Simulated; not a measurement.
# C₃H₅NOSi (SMILES N#C/C=C/[SiH2]O): what the fields show

Input file:

```
basis:
  gaussian:
    orbitals: def2-SVPD
crystal:
  periodic: [false, false, false]
  atoms:
    - {symbol: C, position_ang: [-0.400000, 0.118044, -3.933076]}
    - {symbol: C, position_ang: [-0.273722, 0.592393, -2.587456]}
    - {symbol: C, position_ang: [0.387482, -0.077170, -1.622951]}
    - {symbol: N, position_ang: [-0.508847, -0.256700, -5.027056]}
    - {symbol: O, position_ang: [-0.312766, 2.035348, 0.068438]}
    - {symbol: Si, position_ang: [0.519763, 0.589929, 0.116696]}
    - {symbol: H, position_ang: [-0.752642, 1.553371, -2.368359]}
    - {symbol: H, position_ang: [0.854198, -1.035788, -1.880126]}
    - {symbol: H, position_ang: [1.954493, 0.776289, 0.485577]}
    - {symbol: H, position_ang: [-0.081941, -0.376726, 1.082497]}
    - {symbol: H, position_ang: [-0.376574, 2.564076, 0.871197]}
hamiltonian:
  xc: {name: PBE0}
output: {forces: true, orbitals: {seedname: orbitals}}
```

Run with:

```sh
dft run input.yaml --threads 2 --pin off --max-ram 4350MiB --events-out events.jsonl --progress --plain --runs-dir runs
```

Geometry: B3LYP-D3(BJ)/def2-SVP.

These are results of isolated molecule in a Gaussian basis; Kohn-Sham density functional theory, functional PBE0, not measurements.

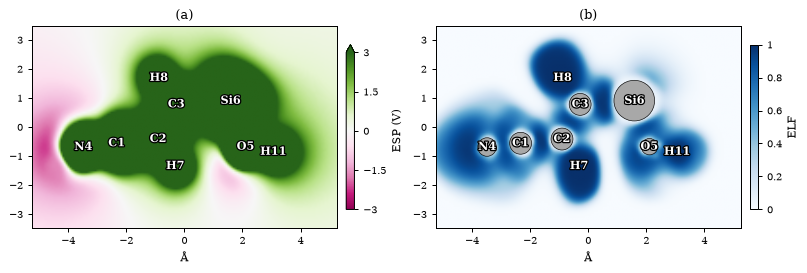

Figure 1. (a) molecular electrostatic potential; (b) ELF on the plane of atoms C3, Si6 and O5. Grey discs cover the atomic cores in the ELF map.

**Describe what can be read from this map.**

- The section cuts through C, N, O, Si and H sites.
- C–N (1.16 Å): the ELF peaks at about 0.85 between the atoms; a short, multiple covalent bond.
- C–C (1.35 Å): the ELF peaks at about 0.90 between the atoms, as expected for a covalent bond.
- Si–O (1.67 Å): the ELF peaks at about 0.90 between the atoms (a polar covalent bond).
- C–Si (1.87 Å): the ELF peaks at about 1 between the atoms, as expected for a shared electron pair.
- O–H (0.96 Å): the ELF climbs to about 1 towards the hydrogen, as it does in any bond to H; a covalent bond by its length.
- The ELF also peaks beside N4, away from the bonds: lone-pair regions.
- In this plane, outside the dense part of the molecule, the potential is most negative (−2.2 V) near N4.

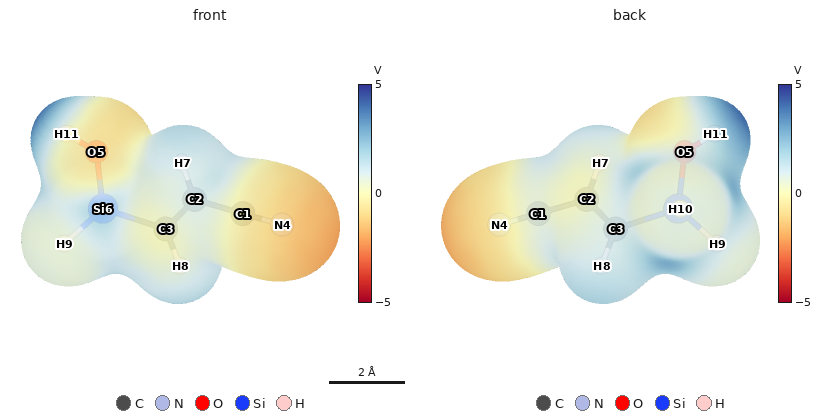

Figure 2. The electrostatic potential painted on the density surface at 0.004 e/bohr³, seen from the front and from behind; the colour scale runs from red (negative) to blue (positive).

**Describe the electrostatic potential map.**

The most negative region (about −2.0 V, or −46 kcal/mol for a unit charge) lies over N4, the most positive (about +3.9 V, or +90 kcal/mol for a unit charge) over H11. N4 is a likely acceptor of a hydrogen bond.

**What dipole moment does the calculation give?**

Its dipole moment is 5.17 D.

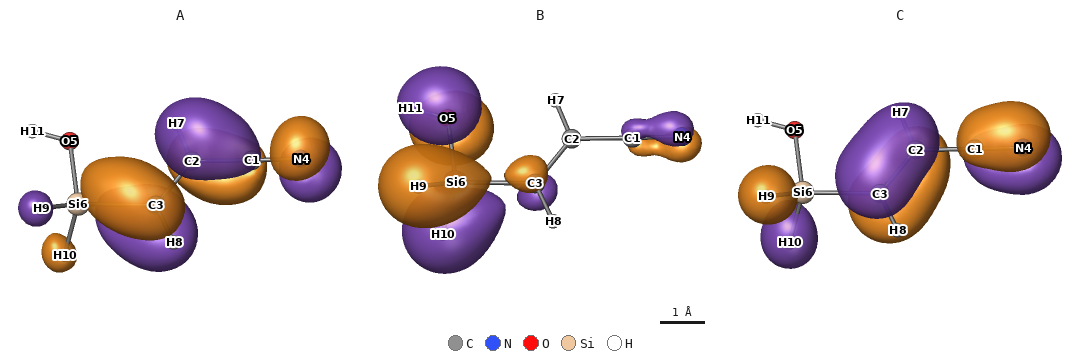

Figure 3. Three frontier orbitals at ±0.1 Å⁻³ᐟ² (orange and purple are the two phases), in no order.

**Order the three orbitals by energy and name them.**

B is the HOMO−1 (−9.31 eV). It lies mainly on O5 (about 45 %), Si6 (about 20 %), H10 (about 15 %) and H9 (about 15 %). C is the HOMO (−8.31 eV). Its weight (Hirshfeld) is mainly on C3 (about 25 %), C2 (about 25 %), N4 (about 20 %) and C1 (about 10 %). A is the LUMO (−2.01 eV). It lies mainly on C3 (about 30 %), C2 (about 25 %), N4 (about 15 %) and C1 (about 10 %).

**What is the HOMO–LUMO gap?**

6.30 eV between the orbital energies.

The run behind this (11 atoms in its input) took 5.7 s on 2 threads of Arm Neoverse V1. The host was shared, and the program was a development build.
